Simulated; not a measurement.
```
Hf N
1.0
     2.82503    0.00000    0.00000
     0.00000    2.82503    0.00000
     0.00000    0.00000    2.82503
Hf N
1 1
Direct
  0.50000 0.50000 0.50000
  0.00000 0.00000 0.00000
```

Space group Pm-3m; a generated structure, not necessarily the stable one; computed pressure about −6 GPa in this cell.

All numbers below come from Kohn-Sham DFT of a periodic cell, r2SCAN, spin-orbit coupling, built-in PAW.

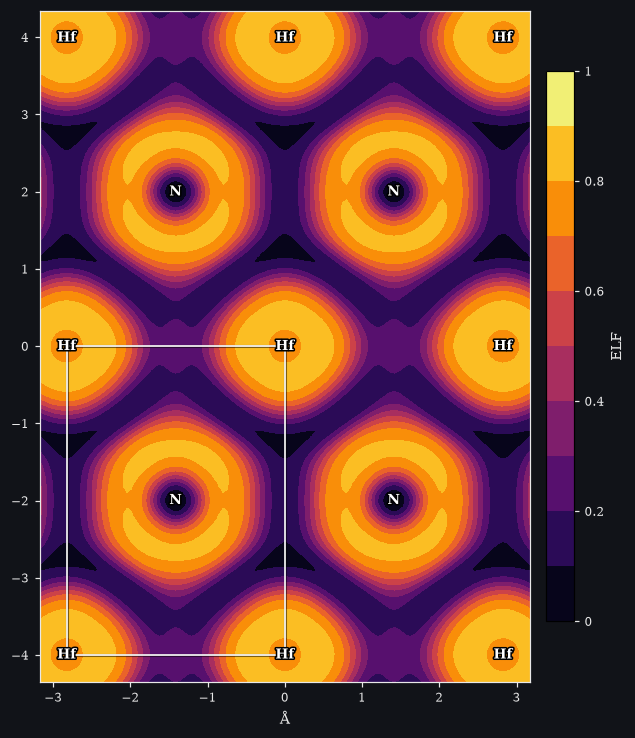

HfN. Electron localisation function on the (110) plane of the conventional cell.

**Read the bonding off the picture.**

- Atoms in the plane: Hf and N.
- Hf–N (2.45 Å): the ELF peaks at about 0.85 in the valence shell of N, 0.7 Å from its nucleus, and is about 0.15 at the midpoint (no localised pair shows between them).
- Hf–Hf (2.83 Å): the ELF is about 0.25 at the midpoint: no shared electron pair shows on this line.
- The features right at Hf lie inside the PAW spheres, where the map follows smoothed inner orbitals and isn't to be read closely.

Timing: the r2SCAN band structure with spin-orbit coupling behind this (2 atoms in its input) took 18 s of wall time on 2 threads of Arm Neoverse V2, with a peak memory of 0.53 GiB. The host was shared, and the program was a development build.
